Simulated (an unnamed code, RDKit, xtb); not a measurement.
# C5H8F2: ranking a sample of isomers

A sample of isomers of C5H8F2 is drawn. Aim: find which of them has the lowest free energy at 298.15 K, then its properties. The sample is small against all isomers, and the most stable one of this formula need not be in it.

The funnel: GFN2-xTB relaxations, single points with a density functional, relaxations at B3LYP-D3(BJ)/def2-SVP, harmonic vibrations (at GFN2-xTB), and a last energy at a higher level. All values are calculated.

### Step 1. Drawing up candidates

Isomers were taken from a list of plausible structures; this is a sample, not all of them. That gives 14 candidates.

```tsv
label	SMILES	spin
c104	CC1[C@@H](F)C[C@@H]1F	singlet
c131	CC/C(=C/F)CF	singlet
c132	C=C[C@H](C)C(F)F	singlet
c142	FCCC1(F)CC1	singlet
c169	C=C[C@](C)(F)CF	singlet
c175	C/C(=C/F)[C@H](C)F	singlet
c222	CC(C)/C(F)=C/F	singlet
c266	C=CC(CF)CF	singlet
c322	C=C(F)[C@H](F)CC	singlet
c452	C/C(F)=C(\C)CF	singlet
c536	C=CCC(C)(F)F	singlet
c540	FC1(F)CCCC1	singlet
c549	FC/C=C\CCF	singlet
c708	CC(C)=CC(F)F	singlet
```

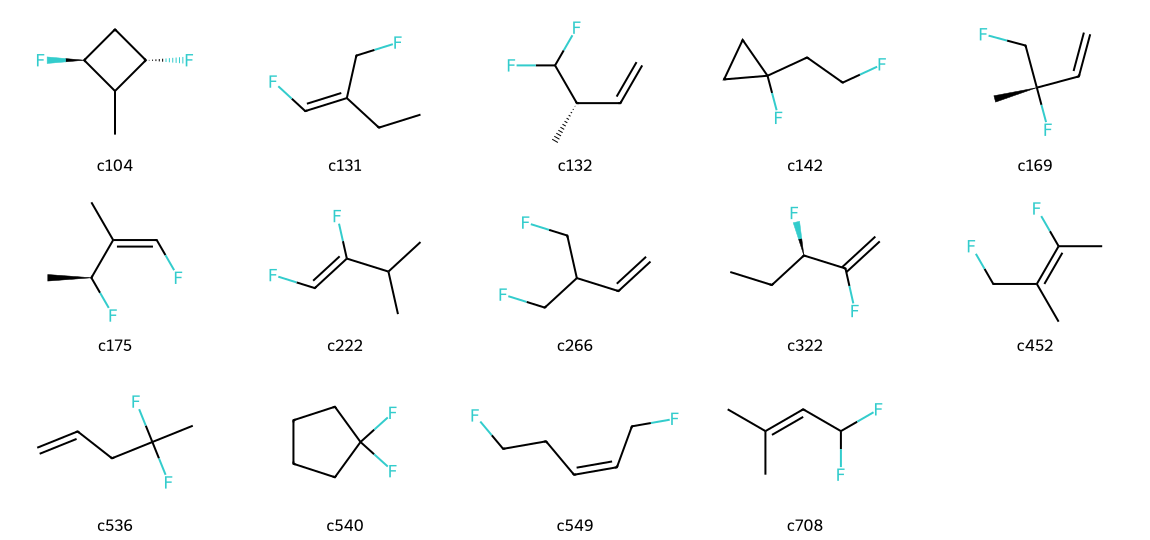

Structural formulas of the candidates.

Candidates are built by distance geometry, with a force field where one applies, in up to four conformers (letters a to d).

### Step 2. Search with GFN2-xTB

All 46 starts are relaxed the same way. One of them, c549a (taken from a list of plausible isomers, embedded by distance geometry and MMFF94), in full:

The input, start.xyz:

```xyz
15
c549a
C      1.312232    -0.908762     4.235124
C      1.471680    -0.072831     3.042446
C      1.113353    -0.373359     1.723580
C      0.457377    -1.631593     1.231681
C     -1.052013    -1.450589     1.025710
F      0.317032    -1.817996     4.056005
F     -1.254924    -0.597612     0.040623
H      0.944511    -0.260257     5.088965
H      2.173065    -1.414544     4.512652
H      1.975273     0.864695     3.147943
H      1.273251     0.329051     0.970042
H      0.619782    -2.482929     1.940784
H      0.895579    -1.917031     0.288429
H     -1.525947    -1.075146     1.936627
H     -1.537813    -2.373634     0.734251
```

Run with:

```bash
$ xtb start.xyz --gfn 2 --opt
```

Output (excerpt; [...] marks lines left out):

```text
* xtb version 6.7.1
[...]
          :  # basis functions                  36          :
[...]
          :  # electrons                        42          :
[...]
          :  Hamiltonian                  GFN2-xTB          :
[...]
          :  net charge                          0          :
          :  unpaired electrons                  0          :
[...]
   *** convergence criteria satisfied after 10 iterations ***
[...]
   *** GEOMETRY OPTIMIZATION CONVERGED AFTER 24 ITERATIONS ***
[...]
   *** convergence criteria satisfied after 3 iterations ***
[...]
         ::                     SUMMARY                     ::
         :::::::::::::::::::::::::::::::::::::::::::::::::::::
         :: total energy             -24.218827348606 Eh    ::
         :: gradient norm              0.000516017612 Eh/a0 ::
         :: HOMO-LUMO gap              5.116930923339 eV    ::
         ::.................................................::
         :: SCC energy               -24.466038177175 Eh    ::
         :: -> isotropic ES            0.029128602617 Eh    ::
         :: -> anisotropic ES          0.000365178820 Eh    ::
         :: -> anisotropic XC         -0.000204248929 Eh    ::
         :: -> dispersion             -0.008400657660 Eh    ::
         :: repulsion energy           0.247210828568 Eh    ::
         :: add. restraining           0.000000000000 Eh    ::
         :: total charge              -0.000000000000 e     ::
         :::::::::::::::::::::::::::::::::::::::::::::::::::::
[...]
        21        2.0000           -0.4154889             -11.3060 (HOMO)
        22                         -0.2274451              -6.1891 (LUMO)
[...]
     #   Z          covCN         q      C6AA      α(0)
     1   6          3.610     0.110    19.260     6.337
     2   6          2.887    -0.055    29.375     8.886
     3   6          2.891    -0.021    28.534     8.758
     4   6          3.805    -0.063    21.700     6.632
     5   6          3.610     0.111    19.231     6.333
     6   9          0.783    -0.262    11.892     4.074
     7   9          0.784    -0.258    11.855     4.067
     8   1          0.924     0.055     2.260     2.351
     9   1          0.924     0.054     2.267     2.354
    10   1          0.926     0.044     2.392     2.419
    11   1          0.926     0.053     2.283     2.363
    12   1          0.925     0.059     2.208     2.324
    13   1          0.924     0.058     2.224     2.332
    14   1          0.924     0.063     2.159     2.298
[...]
     #   Z sym  total        # sym  WBO       # sym  WBO       # sym  WBO
 ---------------------------------------------------------------------------
     1   6      3.900 --     2      1.012     8      0.973     9      0.958
                             6      0.927
     2   6      3.987 --     3      1.932     1      1.012    10      0.967
     3   6      3.990 --     2      1.932     4      1.027    11      0.966
     4   6      3.995 --     3      1.027     5      0.984    12      0.969
                            13      0.968
     5   6      3.900 --     4      0.984    14      0.971    15      0.971
                             7      0.936
     6   9      0.991 --     1      0.927
     7   9      0.996 --     5      0.936
     8   1      0.997 --     1      0.973
     9   1      0.997 --     1      0.958
    10   1      0.998 --     2      0.967
[...]
molecular dipole:
                 x           y           z       tot (Debye)
 q only:        0.911      -0.193       0.363
   full:        0.997      -0.247       0.494       2.897
molecular quadrupole (traceless):
[...]
          | TOTAL ENERGY              -24.218827348606 Eh   |
          | GRADIENT NORM               0.000516017612 Eh/α |
          | HOMO-LUMO GAP               5.116930923339 eV   |
           -------------------------------------------------
[...]
```

### Step 3. What the search left

46 of the 46 relaxations converged; 3 ended on a minimum already found. 43 distinct structures remain, the lowest 22 here:

```tsv
label	start	SMILES after	spin	energy (kcal/mol)
c540a	drawn	FC1(F)CCCC1	singlet	0.0
c104a	drawn	CC1[C@@H](F)C[C@@H]1F	singlet	18.2
c708c	drawn	CC(C)=CC(F)F	singlet	25.9
c708a	drawn	CC(C)=CC(F)F	singlet	25.9
c452c	drawn	C/C(F)=C(\C)CF	singlet	26.2
c708b	drawn	CC(C)=CC(F)F	singlet	26.3
c536a	drawn	C=CCC(C)(F)F	singlet	27.2
c175b	drawn	C/C(=C/F)[C@H](C)F	singlet	27.3
c175a	drawn	C/C(=C/F)[C@H](C)F	singlet	27.3
c536c	drawn	C=CCC(C)(F)F	singlet	27.8
c142a	drawn	FCCC1(F)CC1	singlet	28.1
c142b	drawn	FCCC1(F)CC1	singlet	28.1
c536b	drawn	C=CCC(C)(F)F	singlet	28.2
c536d	drawn	C=CCC(C)(F)F	singlet	28.8
c142d	drawn	FCCC1(F)CC1	singlet	29.5
c175c	drawn	C/C(=C/F)[C@H](C)F	singlet	29.6
c131b	drawn	CC/C(=C/F)CF	singlet	30.3
c142c	drawn	FCCC1(F)CC1	singlet	30.4
c131a	drawn	CC/C(=C/F)CF	singlet	30.6
c322a	drawn	C=C(F)[C@H](F)CC	singlet	30.6
c131c	drawn	CC/C(=C/F)CF	singlet	30.6
c322b	drawn	C=C(F)[C@H](F)CC	singlet	30.8
```

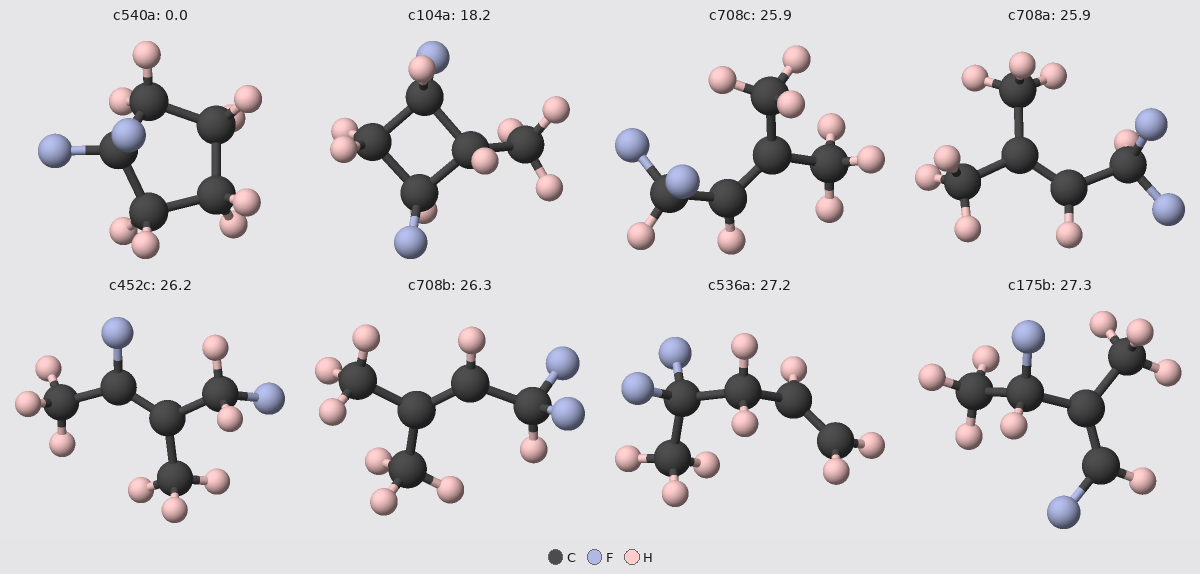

The 8 lowest minima that did not fall apart, with their GFN2-xTB energies in kcal/mol.

### Step 4. Second filter: single points

A choice of the minima (the low ones first, few conformers of a pattern, up to a cap) and the lowest that fell apart get a single point at r2SCAN-D4/def2-SVP on the tight-binding geometry, and one at HF/STO-3G for comparison. The lowest singlets are also tried as triplets at the same geometry (label ending in t). Within 30 kcal/mol but not screened, among others: c708b, c536b, c536d, c142d, c175c. The first, c540a:

The input, input.yaml:

```yaml
crystal:
  periodic: [false, false, false]
  atoms:
    - {symbol: C, position_ang: [-0.347979, -1.725033, 1.302067]}
    - {symbol: C, position_ang: [0.518364, -0.487249, 1.496155]}
    - {symbol: C, position_ang: [-0.312675, 0.661760, 0.913130]}
    - {symbol: C, position_ang: [-1.773896, 0.166067, 0.847095]}
    - {symbol: C, position_ang: [-1.785509, -1.243724, 1.446172]}
    - {symbol: F, position_ang: [-0.137863, -2.286031, 0.074962]}
    - {symbol: F, position_ang: [-0.041032, -2.715586, 2.187030]}
    - {symbol: H, position_ang: [1.483670, -0.605858, 1.007198]}
    - {symbol: H, position_ang: [0.681777, -0.363877, 2.567002]}
    - {symbol: H, position_ang: [0.041569, 0.910573, -0.086476]}
    - {symbol: H, position_ang: [-0.222344, 1.555011, 1.528836]}
    - {symbol: H, position_ang: [-2.446173, 0.826062, 1.392115]}
    - {symbol: H, position_ang: [-2.108134, 0.131263, -0.189091]}
    - {symbol: H, position_ang: [-2.476918, -1.915475, 0.941197]}
    - {symbol: H, position_ang: [-2.023632, -1.227874, 2.509871]}
basis:
  gaussian:
    orbitals: def2-SVP
hamiltonian:
  xc: {name: r2SCAN}
  dispersion: d4
scf:
  lower_state_search: off
```

Run with:

```bash
$ dft run input.yaml --threads 4 --pin off --max-ram 7830MiB --events-out events.jsonl --progress --plain --runs-dir runs
```

Output (excerpt; [...] marks lines left out):

```text
Warning: RAYON_NUM_THREADS=4 ignored (pool sized by the plan → 4); use --threads N
Functional definition: r2SCAN
  name "r2SCAN"
[...]
1550 factors; their error is unknown
[...]
mean field -10736.03318264 eV, -394.5419423175 hartree, gradient 2.9e-6 eV, S^2 0.000000; 0 other end points of the search recorded, 0 dependent functions left out
reference -10736.03319198 eV, -394.5419426606 hartree; 28, 28 occupied and 110, 110 virtual orbitals, 1550 factors
Total energy: -10736.11507356 eV, -394.5449517533 hartree
Checks for a lower state left out: stability, starts, cluster_reference, orbital_swaps, neighbouring_geometries, increment
```

Run time: 1.7 s. Hardware: 4 threads of Arm Neoverse V1, shared host; peak memory 0.18 GiB.

Relative energies in kcal/mol, each column from its lowest structure that stays in one piece:

```tsv
label	SMILES	spin	GFN2-xTB	HF/STO-3G	r2SCAN-D4/def2-SVP
c540a	FC1(F)CCCC1	singlet	0.0	0.0	0.0
c536a	C=CCC(C)(F)F	singlet	27.2	47.0	15.9
c536c	C=CCC(C)(F)F	singlet	27.8	47.6	16.9
c708c	CC(C)=CC(F)F	singlet	25.9	47.9	20.3
c708a	CC(C)=CC(F)F	singlet	25.9	48.1	20.4
c452c	C/C(F)=C(\C)CF	singlet	26.2	48.3	24.3
c175a	C/C(=C/F)[C@H](C)F	singlet	27.3	49.1	25.3
c175b	C/C(=C/F)[C@H](C)F	singlet	27.3	49.5	25.3
c104a	CC1[C@@H](F)C[C@@H]1F	singlet	18.2	29.5	28.3
c142a	FCCC1(F)CC1	singlet	28.1	51.0	33.2
c142b	FCCC1(F)CC1	singlet	28.1	50.9	34.0
c536at	C=CCC(C)(F)F	triplet	–	–	114.2
c540at	FC1(F)CCCC1	triplet	–	–	190.8
```

### Step 5. Refinement at B3LYP-D3(BJ)/def2-SVP

3 candidates are relaxed at B3LYP-D3(BJ)/def2-SVP (chosen among the lowest in one piece, one conformer a pattern). The first, c540a:

input.yaml, as its differences from that of step 4:

```diff
@@ -22,5 +22,7 @@
 hamiltonian:
-  xc: {name: r2SCAN}
-  dispersion: d4
+  xc: {name: B3LYP}
+  dispersion: d3bj
 scf:
-  lower_state_search: off
+  lower_state_search: "off"
+relax:
+  f_tol: 0.006
```

Run with:

```bash
$ dft run input.yaml --threads 4 --pin off --max-ram 7830MiB --events-out events.jsonl --progress --plain --runs-dir runs
```

Output (excerpt; [...] marks lines left out):

```text
Warning: RAYON_NUM_THREADS=4 ignored (pool sized by the plan → 4); use --threads N
[...]
Functional definition: B3LYP
  name "B3LYP"
[...]
1560 factors; integrals over basis functions are off by at most 2.9e-4 eV
[...]
mean field -10741.61423977 eV, -394.7470423838 hartree, gradient 3.1e-6 eV, S^2 0.000000; 0 other end points of the search recorded, 0 dependent functions left out
[...]
reference -10741.61445811 eV, -394.7470504077 hartree; 28, 28 occupied and 110, 110 virtual orbitals, 1560 factors
relax step   1: F+E_penalty+E_count = -10742.16823894 eV  Δ(F+E_penalty+E_count) = +0.000e0 eV  max|allowed force component| = 3.863e-1 eV/Å  Δτ_max = 0.0000 Å  (15 SCF iters, accepted)
[...]
relax step   5: F+E_penalty+E_count = -10742.22144509 eV  Δ(F+E_penalty+E_count) = -2.241e-3 eV  max|allowed force component| = 2.422e-2 eV/Å  Δτ_max = 0.0541 Å  (19 SCF iters, accepted)
[...]
Atom 6 at    -0.079596    -2.623002     2.348413 Å, force    -0.000347    -0.000295     0.000424 eV/Å
Atom 7 at     1.293298    -0.668491     0.543055 Å, force    -0.001525     0.001201     0.000947 eV/Å
Atom 8 at     1.096650    -0.466733     2.297880 Å, force    -0.000735     0.000156    -0.001259 eV/Å
Atom 9 at     0.047814     1.400606     0.355090 Å, force     0.000019    -0.000637     0.001412 eV/Å
Atom 10 at    -0.476809     1.274967     2.039741 Å, force    -0.000040    -0.001992    -0.001824 eV/Å
Atom 11 at    -2.565521     0.800073     0.871560 Å, force    -0.000008     0.000338     0.000151 eV/Å
Atom 12 at    -1.721047    -0.124479    -0.389534 Å, force     0.000895     0.000106     0.000476 eV/Å
Atom 13 at    -2.548015    -1.909576     1.141973 Å, force    -0.000459    -0.001070     0.000018 eV/Å
Atom 14 at    -1.991503    -0.970052     2.558856 Å, force    -0.000037     0.000517     0.000155 eV/Å
Dipole moment:    -0.124668     0.463688     0.037190 e Å
Checks for a lower state left out: stability, starts, cluster_reference, orbital_swaps, neighbouring_geometries, increment
```

It took 35 s on 4 threads of Arm Neoverse V1, shared host; peak memory 0.35 GiB.

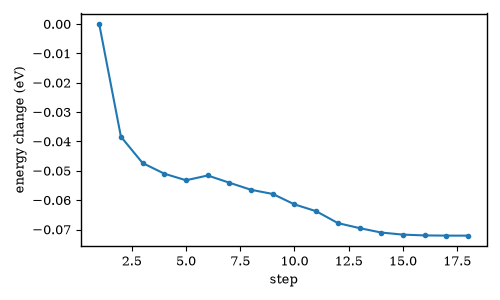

Energy along the run, all evaluated steps.

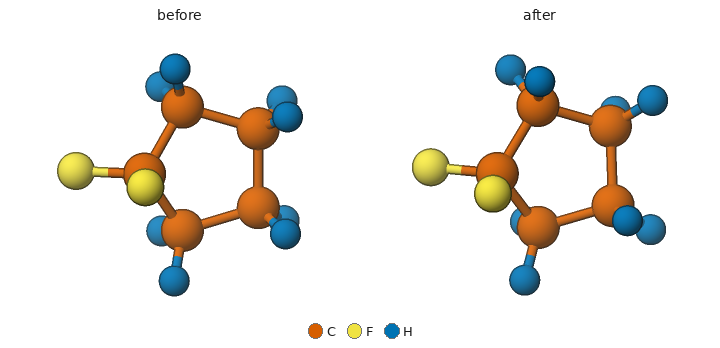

Before and after, at one scale.

After the run. Bond lengths: C1–C2 1.537 Å, C2–C3 1.549 Å, C3–C4 1.543 Å, C1–C5 1.523 Å, C4–C5 1.531 Å, C1–F6 1.374 Å, C1–F7 1.363 Å, C2–H8 1.099 Å, C2–H9 1.099 Å, C3–H10 1.100 Å, C3–H11 1.102 Å, C4–H12 1.100 Å, C4–H13 1.102 Å, C5–H14 1.099 Å, C5–H15 1.102 Å. Some angles: C1–C2–C3 105.3°, C2–C1–C5 106.6°, C2–C1–F6 109.6°, C2–C1–F7 112.7°, C5–C1–F6 109.0°, C5–C1–F7 112.7°, F6–C1–F7 106.2°, C2–C3–C4 105.2°, C3–C4–C5 103.1°, C1–C5–C4 102.4°.

### Step 6. Ranking at B3LYP-D3(BJ)/def2-SVP

```tsv
label	spin	r2SCAN-D4/def2-SVP (kcal/mol)	B3LYP-D3(BJ)/def2-SVP, relaxed (kcal/mol)	time
c540a	singlet	0.0	0.0	35 s
c536a	singlet	15.9	13.8	24 s
c708c	singlet	20.3	18.1	28 s
```

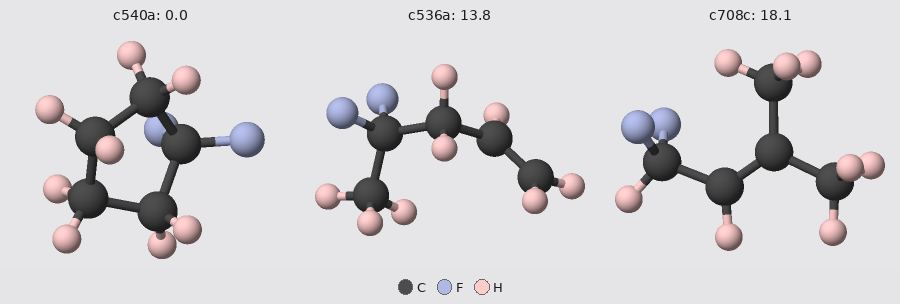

The relaxed structures, with energies at B3LYP-D3(BJ)/def2-SVP in kcal/mol.

### Step 7. Vibrations and thermal terms

The lowest few in one piece go on as finalists. In this search the thermal terms come from GFN2-xTB at its own nearest minimum. The first, c540a:

The input, start.xyz:

```xyz
15
c540a
C     -0.389706    -1.732863     1.364503
C      0.554706    -0.521008     1.343535
C     -0.359727     0.705725     1.103540
C     -1.724005     0.116895     0.685952
C     -1.803313    -1.181809     1.493694
F     -0.283999    -2.420224     0.179005
F     -0.079596    -2.623002     2.348413
H      1.293298    -0.668491     0.543055
H      1.096650    -0.466733     2.297880
H      0.047814     1.400606     0.355090
H     -0.476809     1.274967     2.039741
H     -2.565521     0.800073     0.871560
H     -1.721047    -0.124479    -0.389534
H     -2.548015    -1.909576     1.141973
H     -1.991503    -0.970052     2.558856
```

Run with:

```bash
$ xtb start.xyz --gfn 2 --ohess tight
```

Output (excerpt; [...] marks lines left out):

```text
* xtb version 6.7.1
[...]
          :  # basis functions                  36          :
[...]
          :  # electrons                        42          :
[...]
          :  Hamiltonian                  GFN2-xTB          :
[...]
          :  net charge                          0          :
          :  unpaired electrons                  0          :
[...]
   *** convergence criteria satisfied after 9 iterations ***
[...]
   *** GEOMETRY OPTIMIZATION CONVERGED AFTER 18 ITERATIONS ***
[...]
   *** convergence criteria satisfied after 3 iterations ***
[...]
         ::                     SUMMARY                     ::
         :::::::::::::::::::::::::::::::::::::::::::::::::::::
         :: total energy             -24.276891905052 Eh    ::
         :: gradient norm              0.000408341362 Eh/a0 ::
         :: HOMO-LUMO gap             12.274856239856 eV    ::
         ::.................................................::
         :: SCC energy               -24.496272907818 Eh    ::
         :: -> isotropic ES            0.031058262850 Eh    ::
         :: -> anisotropic ES         -0.000016001463 Eh    ::
         :: -> anisotropic XC         -0.002776521805 Eh    ::
         :: -> dispersion             -0.008724130272 Eh    ::
         :: repulsion energy           0.219381002766 Eh    ::
         :: add. restraining           0.000000000000 Eh    ::
         :: total charge              -0.000000000000 e     ::
         :::::::::::::::::::::::::::::::::::::::::::::::::::::
[...]
        21        2.0000           -0.4462904             -12.1442 (HOMO)
        22                          0.0048023               0.1307 (LUMO)
[...]
molecular dipole:
                 x           y           z       tot (Debye)
 q only:       -0.356       1.181      -0.289
   full:       -0.365       1.210      -0.296       3.300
molecular quadrupole (traceless):
[...]
          | TOTAL ENERGY              -24.276891905052 Eh   |
          | TOTAL ENTHALPY            -24.147030130206 Eh   |
          | TOTAL FREE ENERGY         -24.184236407160 Eh   |
          | GRADIENT NORM               0.000408334042 Eh/α |
[...]
```

### Step 8. Thermal terms of the finalists

As xtb prints them, at 298.15 K, with its own treatment of low modes:

```tsv
label	SMILES	spin	lowest mode (cm⁻¹)	zero-point (kcal/mol)	G − E (kcal/mol)
c540a	FC1(F)CCCC1	singlet	54	76.9	58.1
c536a	C=CCC(C)(F)F	singlet	67	73.9	53.4
c708c	CC(C)=CC(F)F	singlet	37i	74.2	54.1
```

c708c keeps an imaginary mode, a small one that points to a nearly free motion; the harmonic terms are rough for it.

### Step 9. The final energy

Each finalist gets a single point at CCSD(T)/def2-SVP + MP2/def2-TZVPP - MP2/def2-SVP.

c540a, CCSD(T)/def2-SVP:

The input, input.yaml:

```yaml
crystal:
  periodic: [false, false, false]
  atoms:
    - {symbol: C, position_ang: [-0.389706, -1.732863, 1.364503]}
    - {symbol: C, position_ang: [0.554706, -0.521008, 1.343535]}
    - {symbol: C, position_ang: [-0.359727, 0.705725, 1.103540]}
    - {symbol: C, position_ang: [-1.724005, 0.116895, 0.685952]}
    - {symbol: C, position_ang: [-1.803313, -1.181809, 1.493694]}
    - {symbol: F, position_ang: [-0.283999, -2.420224, 0.179005]}
    - {symbol: F, position_ang: [-0.079596, -2.623002, 2.348413]}
    - {symbol: H, position_ang: [1.293298, -0.668491, 0.543055]}
    - {symbol: H, position_ang: [1.096650, -0.466733, 2.297880]}
    - {symbol: H, position_ang: [0.047814, 1.400606, 0.355090]}
    - {symbol: H, position_ang: [-0.476809, 1.274967, 2.039741]}
    - {symbol: H, position_ang: [-2.565521, 0.800073, 0.871560]}
    - {symbol: H, position_ang: [-1.721047, -0.124479, -0.389534]}
    - {symbol: H, position_ang: [-2.548015, -1.909576, 1.141973]}
    - {symbol: H, position_ang: [-1.991503, -0.970052, 2.558856]}
basis:
  gaussian: {orbitals: def2-SVP}
correlation: {method: ccsd_t, frozen_orbitals: {H: 0, F: 1, C: 1}}
```

Run with:

```bash
$ dft run input.yaml --threads 4 --pin off --max-ram 7830MiB --events-out events.jsonl --progress --plain --runs-dir runs
```

Output (excerpt; [...] marks lines left out):

```text
Warning: RAYON_NUM_THREADS=4 ignored (pool sized by the plan → 4); use --threads N
Functional definition: HF
  name "HF"
[...]
1402 factors; integrals over basis functions are off by at most 1.4e-3 eV
[...]
mean field -10682.80249320 eV, -392.5857505614 hartree, gradient 1.6e-6 eV, S^2 0.000000; 0 other end points of the search recorded, 0 dependent functions left out
7 core orbitals not correlated: weight in the atoms' cores, before any rotation towards them, 1.000 or more for the frozen orbitals, at most 0.000 for the correlated occupied ones
reference -10682.80249320 eV, -392.5857505614 hartree; 21, 21 occupied and 110, 110 virtual orbitals, 1402 factors
second order -28.82919729 eV of doubles, -0.00000000 eV of singles
cycle   1  -29.62381720 eV  change   -7.9e-1 eV  update   1.1e-1
[...]
cycle   8  -30.42780677 eV  change    4.7e-5 eV  update   3.5e-5
perturbative correction -0.82678871 eV, -0.0303839248 hartree
Total energy: -10714.05708868 eV, -393.7343357602 hartree
```

Run time: 26 s. Hardware: 4 threads of Arm Neoverse V1, shared host; peak memory 1.2 GiB.

(Part 1 of 2 ends here.)
